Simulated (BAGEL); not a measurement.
# C3H6S (SMILES SC1CC1): HF/3-21G (density fitting with qzvpp-jkfit)

Aim: the energy change on altering one bond length of C3H6S at HF/3-21G (density fitting with qzvpp-jkfit), from 2 runs. 

Program for the calculation: BAGEL 1.2.2.

### Step 1. The structure to begin with

C3H6S has 10 atoms, charge 0, and is taken as a singlet. SMILES: `SC1CC1`. The coordinates come from a GFN2-xTB relaxation.

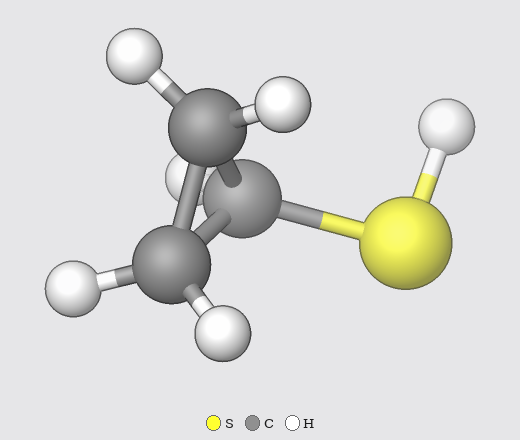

The structure, seen from a chosen angle (sulfur yellow, carbon grey, hydrogen white).

### Step 2. The energy at HF/3-21G (density fitting with qzvpp-jkfit)

The input, hf.json:

```json
{ "bagel": [

{
  "title": "molecule",
  "basis": "3-21g",
  "df_basis": "qzvpp-jkfit",
  "angstrom": "true",
  "geometry": [
    { "atom": "S", "xyz": [      -0.892270,       0.436550,      -1.796800 ] },
    { "atom": "C", "xyz": [      -0.629610,      -0.018120,      -0.071010 ] },
    { "atom": "C", "xyz": [       0.436630,      -1.022680,       0.229160 ] },
    { "atom": "C", "xyz": [       0.630350,       0.410950,       0.613320 ] },
    { "atom": "H", "xyz": [      -1.155750,       1.722950,      -1.564750 ] },
    { "atom": "H", "xyz": [      -1.554790,      -0.051990,       0.487730 ] },
    { "atom": "H", "xyz": [       0.244570,      -1.751410,       1.002130 ] },
    { "atom": "H", "xyz": [       1.011260,      -1.405160,      -0.600470 ] },
    { "atom": "H", "xyz": [       0.570770,       0.684960,       1.656070 ] },
    { "atom": "H", "xyz": [       1.338840,       0.993940,       0.044620 ] }
  ]
},

{ "title": "hf" },

{ "title": "print", "file": "orbitals.molden", "orbitals": "true" }

]}
```

Started as:

```console
BAGEL_NUM_THREADS=1 BAGEL hf.json > hf.out
```

The log of the run:

```text
* using 1 threads per process

  ===============================================================
  ===============================================================

  *** Geometry ***

  { "atom" : "S", "xyz" : [     -1.686146,      0.824960,     -3.395460 ] },
  { "atom" : "C", "xyz" : [     -1.189790,     -0.034242,     -0.134189 ] },
  { "atom" : "C", "xyz" : [      0.825111,     -1.932585,      0.433050 ] },
  { "atom" : "C", "xyz" : [      1.191189,      0.776583,      1.159007 ] },
  { "atom" : "H", "xyz" : [     -2.184051,      3.255904,     -2.956949 ] },
  { "atom" : "H", "xyz" : [     -2.938127,     -0.098247,      0.921676 ] },
  { "atom" : "H", "xyz" : [      0.462170,     -3.309685,      1.893751 ] },
  { "atom" : "H", "xyz" : [      1.911004,     -2.655368,     -1.134724 ] },
  { "atom" : "H", "xyz" : [      1.078599,      1.294387,      3.129519 ] },
  { "atom" : "H", "xyz" : [      2.530041,      1.878274,      0.084320 ] },

  Number of auxiliary basis functions:      461

  Since a DF basis is specified, we compute 2- and 3-index integrals:
    o Being stored without compression. Storage requirement is 0.010 GB

  Number of basis functions:       52
  Number of electrons      :       40

    * METHOD: MOLECULE                             0.13

  *** RHF ***

  === Nuclear Repulsion ===
   157.3718507133

      * DIIS with orbital gradients will be used.

  === RHF iteration (3-21g) ===
      0       -511.89379329          0.01525044           0.02
      1       -511.94928553          0.00370561           0.02
      2       -511.95326871          0.00143722           0.02
      3       -511.95376861          0.00013336           0.02
      4       -511.95377822          0.00003320           0.02
      5       -511.95377906          0.00000814           0.02
      6       -511.95377910          0.00000191           0.02
      7       -511.95377910          0.00000033           0.02
      8       -511.95377910          0.00000014           0.02
      9       -511.95377910          0.00000006           0.02
     10       -511.95377910          0.00000001           0.02
     11       -511.95377910          0.00000000           0.02
    * SCF iteration converged.

    * Permanent dipole moment:
           (   -0.133051,    -0.224137,    -0.749419) a.u.

    * METHOD: HF                                   0.36

    * METHOD: PRINT                                0.01

  ===============================================================
```

It took 0.62 s on 1 thread of Arm Neoverse V2, shared host.

### Step 3. The distorted shape at the same level

The input, job.json:

```json
{ "bagel": [

{
  "title": "molecule",
  "basis": "3-21g",
  "df_basis": "qzvpp-jkfit",
  "angstrom": "true",
  "geometry": [
    { "atom": "S", "xyz": [      -1.179600,       0.627800,      -1.381964 ] },
    { "atom": "C", "xyz": [      -0.916940,       0.173130,       0.343826 ] },
    { "atom": "C", "xyz": [       0.149300,      -0.831430,       0.643996 ] },
    { "atom": "C", "xyz": [       0.343020,       0.602200,       1.028156 ] },
    { "atom": "H", "xyz": [      -1.443080,       1.914200,      -1.149914 ] },
    { "atom": "H", "xyz": [      -1.842120,       0.139260,       0.902566 ] },
    { "atom": "H", "xyz": [      -0.042760,      -1.560160,       1.416966 ] },
    { "atom": "H", "xyz": [       1.011260,      -1.405160,      -0.600470 ] },
    { "atom": "H", "xyz": [       0.283440,       0.876210,       2.070906 ] },
    { "atom": "H", "xyz": [       1.051510,       1.185190,       0.459456 ] }
  ]
},

{ "title": "hf" },

{ "title": "print", "file": "orbitals.molden", "orbitals": "true" }

]}
```

Started as:

```console
BAGEL_NUM_THREADS=1 BAGEL job.json > job.out
```

The log of the run:

```text
* using 1 threads per process

  ===============================================================
  ===============================================================

  *** Geometry ***

  { "atom" : "S", "xyz" : [     -2.229121,      1.186370,     -2.611533 ] },
  { "atom" : "C", "xyz" : [     -1.732765,      0.327168,      0.649737 ] },
  { "atom" : "C", "xyz" : [      0.282136,     -1.571175,      1.216976 ] },
  { "atom" : "C", "xyz" : [      0.648214,      1.137993,      1.942933 ] },
  { "atom" : "H", "xyz" : [     -2.727026,      3.617314,     -2.173023 ] },
  { "atom" : "H", "xyz" : [     -3.481102,      0.263163,      1.705603 ] },
  { "atom" : "H", "xyz" : [     -0.080805,     -2.948275,      2.677678 ] },
  { "atom" : "H", "xyz" : [      1.911004,     -2.655368,     -1.134724 ] },
  { "atom" : "H", "xyz" : [      0.535624,      1.655797,      3.913445 ] },
  { "atom" : "H", "xyz" : [      1.987066,      2.239685,      0.868246 ] },

  Number of auxiliary basis functions:      461

  Since a DF basis is specified, we compute 2- and 3-index integrals:
    o Being stored without compression. Storage requirement is 0.010 GB

  Number of basis functions:       52
  Number of electrons      :       40

    * METHOD: MOLECULE                             0.13

  *** RHF ***

  === Nuclear Repulsion ===
   155.5967135997

      * DIIS with orbital gradients will be used.

  === RHF iteration (3-21g) ===
      0       -511.80475464          0.01495193           0.02
      1       -511.86041314          0.00388591           0.02
      2       -511.86496664          0.00169707           0.02
      3       -511.86569600          0.00022278           0.02
      4       -511.86572092          0.00007888           0.02
      5       -511.86572438          0.00001919           0.02
      6       -511.86572459          0.00000618           0.02
      7       -511.86572462          0.00000201           0.02
      8       -511.86572462          0.00000041           0.02
      9       -511.86572462          0.00000016           0.02
     10       -511.86572462          0.00000007           0.02
     11       -511.86572462          0.00000002           0.02
     12       -511.86572462          0.00000001           0.02
    * SCF iteration converged.

    * Permanent dipole moment:
           (   -0.038577,    -0.336266,    -0.821878) a.u.

    * METHOD: HF                                   0.39

    * METHOD: PRINT                                0.01

  ===============================================================
```

Wall time 0.64 s (1 thread of Arm Neoverse V2, shared host).

### Step 4. Results

At HF/3-21G (density fitting with qzvpp-jkfit):

```
                                                         quantity          value
                                        first shape: total energy  -511.95378 Eh
                                       first shape: dipole moment         2.02 D
                                         first shape: HOMO energy       -9.72 eV
                                         first shape: LUMO energy        5.30 eV
                                       first shape: HOMO–LUMO gap       15.02 eV
                                    distorted shape: total energy  -511.86572 Eh
                                   distorted shape: dipole moment         2.26 D
                                     distorted shape: HOMO energy       -9.71 eV
                                     distorted shape: LUMO energy        3.95 eV
                                   distorted shape: HOMO–LUMO gap       13.66 eV
energy change with the C3–H8 bond stretched from 1.079 to 1.619 Å       2.396 eV
```

One bond (distorted shape) is far stretched, which a spin-restricted single reference describes badly; a broken-symmetry solution may lie lower. With the C3–H8 bond stretched from 1.079 to 1.619 Å the energy rises by 2.40 eV (231 kJ/mol). The first shape isn't relaxed at this level, so the change isn't measured from a minimum. A restricted reference can't describe the breaking bond well at this length.
